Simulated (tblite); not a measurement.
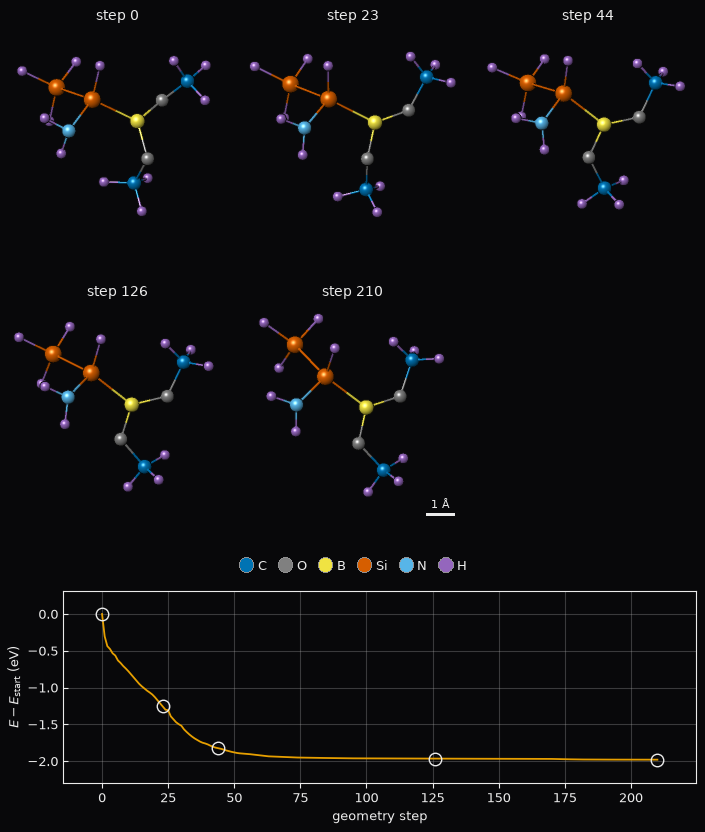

Frames of a relaxation of C2H12BNO2Si2, marked on the history of the run. A ball-and-stick model, seen face on.

Method: tblite, GFN2-xTB geometry optimisation, gas phase. 

### What happens along the run?

The largest move after the best rigid fit is that of an H atom, 1.66 Å. By element the largest moves are H 1.66 Å, O 1.02 Å, Si 0.71 Å, C 0.68 Å, B 0.44 Å, N 0.30 Å. Near-neighbour distances that change, for instance: B–O 1.478 → 1.354 Å, Si–Si 2.237 → 2.331 Å, N–Si 1.791 → 1.734 Å, H–N 1.047 → 1.007 Å. Bond angles that change, for instance: B–O–C 107.7° → 124.9°, C–O–B 108.6° → 123.8°, Si–N–H 107.2° → 120.3°. Among other motions, groups turn about B–O by about 90°, C–O by about 90°, B–O by about 90°. The energy falls by 1.978 eV in 210 geometry steps. The run took 1.5 s on 1 thread of Arm Neoverse V2 (shared host). From step 0 to 23: an O atom moves most (0.86 Å), energy −1.255 eV. From step 23 to 44: an O atom moves most (0.56 Å), energy −0.568 eV. From step 44 to 126: an H atom moves most (0.61 Å), energy −0.142 eV. From step 126 to 210: H atoms move most (0.65 Å), energy −0.014 eV.
